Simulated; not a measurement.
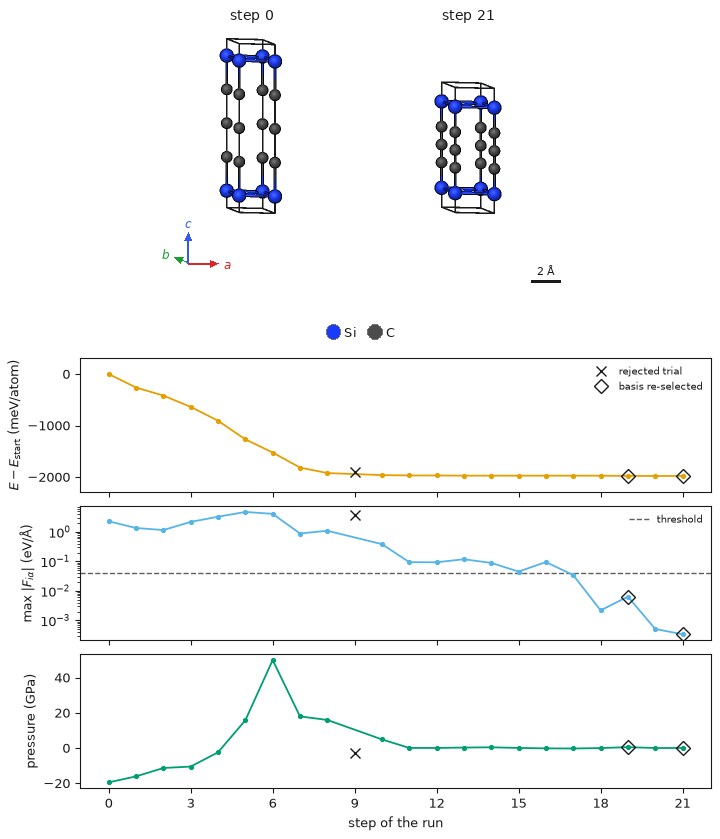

First and last geometry of a relaxation of solid Si2C3 (a generated structure, set up in P6/mmm) (coarse preliminary run), with the history of the run. The picture is a ball-and-stick view of the cell of the calculation, seen slightly off an axis.

Level of theory: DFT PBE, scalar-relativistic, plane waves, PAW. Settings: plane-wave cutoff 420 eV; k-point mesh 6 × 6 × 2; occupations gaussian; smearing width 0.1 eV; no spin polarisation; cell and atoms relaxed; force threshold 0.04 eV/Å; at most 70 steps.

**Read the history and describe the run.**

It converged. The largest moves relative to the cell, 0.51 Å, are those of C atoms. Largest moves by element: C 0.51 Å, Si 0.49 Å. The drawn cell changes as follows: a = b 2.568 → 2.811 Å (+9.5 %), c 12.056 → 8.927 Å (−26.0 %); the volume changes by −11.2 %. Some distances before and after: C–C 2.411 → 1.276 Å, C–Si 2.411 → 1.809 Å, Si–Si 2.411 → 2.756 Å, Si–Si 2.568 → 2.811 Å. New near contacts form: C–C (2.41 → 1.28 Å). The space group stays P6/mmm (No. 191). The energy falls by 1979 meV per atom in 18 accepted moves (21 points after the start). The largest force component goes from 2.3 to 0.00034 eV/Å. Pressure: −19.47 GPa at the start and 0.06 GPa at the end. The line search rejected the trial step at point 9 of the run, counted from 0. At 2 points the geometry stayed and the basis and grid were re-selected for the new cell (energy shift of 5.1 meV per atom at most each time). Cost: 44 s on 1 thread of Intel(R) Xeon(R) Processor @ 2.70GHz (shared host), peak memory 0.34 GiB.

```json
{"step": "0", "E − E(0), meV/atom": "0.00", "largest force component, eV/Å": "2.2939", "pressure, GPa": "-19.47", "volume, Å³/atom": "13.767", "note": ""}
{"step": "1", "E − E(0), meV/atom": "-261.77", "largest force component, eV/Å": "1.3593", "pressure, GPa": "-16.08", "volume, Å³/atom": "12.222", "note": ""}
{"step": "2", "E − E(0), meV/atom": "-418.79", "largest force component, eV/Å": "1.1564", "pressure, GPa": "-11.32", "volume, Å³/atom": "11.060", "note": ""}
{"step": "3", "E − E(0), meV/atom": "-637.80", "largest force component, eV/Å": "2.1910", "pressure, GPa": "-10.50", "volume, Å³/atom": "10.239", "note": ""}
{"step": "4", "E − E(0), meV/atom": "-906.27", "largest force component, eV/Å": "3.2764", "pressure, GPa": "-2.40", "volume, Å³/atom": "9.581", "note": ""}
{"step": "5", "E − E(0), meV/atom": "-1268.55", "largest force component, eV/Å": "4.7488", "pressure, GPa": "15.78", "volume, Å³/atom": "9.052", "note": ""}
{"step": "6", "E − E(0), meV/atom": "-1523.56", "largest force component, eV/Å": "4.1089", "pressure, GPa": "49.97", "volume, Å³/atom": "8.827", "note": ""}
{"step": "7", "E − E(0), meV/atom": "-1816.43", "largest force component, eV/Å": "0.8839", "pressure, GPa": "17.99", "volume, Å³/atom": "9.977", "note": ""}
{"step": "8", "E − E(0), meV/atom": "-1922.79", "largest force component, eV/Å": "1.0971", "pressure, GPa": "15.97", "volume, Å³/atom": "10.681", "note": ""}
{"step": "9", "E − E(0), meV/atom": "-1902.52", "largest force component, eV/Å": "3.8619", "pressure, GPa": "-2.66", "volume, Å³/atom": "12.192", "note": "rejected"}
{"step": "10", "E − E(0), meV/atom": "-1962.45", "largest force component, eV/Å": "0.3848", "pressure, GPa": "4.91", "volume, Å³/atom": "11.372", "note": ""}
{"step": "11", "E − E(0), meV/atom": "-1969.51", "largest force component, eV/Å": "0.0943", "pressure, GPa": "0.08", "volume, Å³/atom": "11.851", "note": ""}
{"step": "12", "E − E(0), meV/atom": "-1970.00", "largest force component, eV/Å": "0.0936", "pressure, GPa": "0.06", "volume, Å³/atom": "11.880", "note": ""}
{"step": "13", "E − E(0), meV/atom": "-1972.94", "largest force component, eV/Å": "0.1186", "pressure, GPa": "0.29", "volume, Å³/atom": "12.078", "note": ""}
{"step": "14", "E − E(0), meV/atom": "-1973.07", "largest force component, eV/Å": "0.0890", "pressure, GPa": "0.43", "volume, Å³/atom": "12.058", "note": ""}
{"step": "15", "E − E(0), meV/atom": "-1973.34", "largest force component, eV/Å": "0.0454", "pressure, GPa": "0.08", "volume, Å³/atom": "12.148", "note": ""}
{"step": "16", "E − E(0), meV/atom": "-1973.38", "largest force component, eV/Å": "0.0952", "pressure, GPa": "-0.17", "volume, Å³/atom": "12.131", "note": ""}
{"step": "17", "E − E(0), meV/atom": "-1973.37", "largest force component, eV/Å": "0.0343", "pressure, GPa": "-0.24", "volume, Å³/atom": "12.144", "note": ""}
{"step": "18", "E − E(0), meV/atom": "-1973.40", "largest force component, eV/Å": "0.0022", "pressure, GPa": "0.01", "volume, Å³/atom": "12.126", "note": ""}
{"step": "19", "E − E(0), meV/atom": "-1978.52", "largest force component, eV/Å": "0.0064", "pressure, GPa": "0.52", "volume, Å³/atom": "12.126", "note": "same geometry, new basis"}
{"step": "20", "E − E(0), meV/atom": "-1978.59", "largest force component, eV/Å": "0.0005", "pressure, GPa": "0.03", "volume, Å³/atom": "12.219", "note": ""}
{"step": "21", "E − E(0), meV/atom": "-1978.81", "largest force component, eV/Å": "0.0003", "pressure, GPa": "0.06", "volume, Å³/atom": "12.219", "note": "same geometry, new basis"}
```

Limits of the set-up: the k-point mesh may be coarse for a cell with partly filled bands.
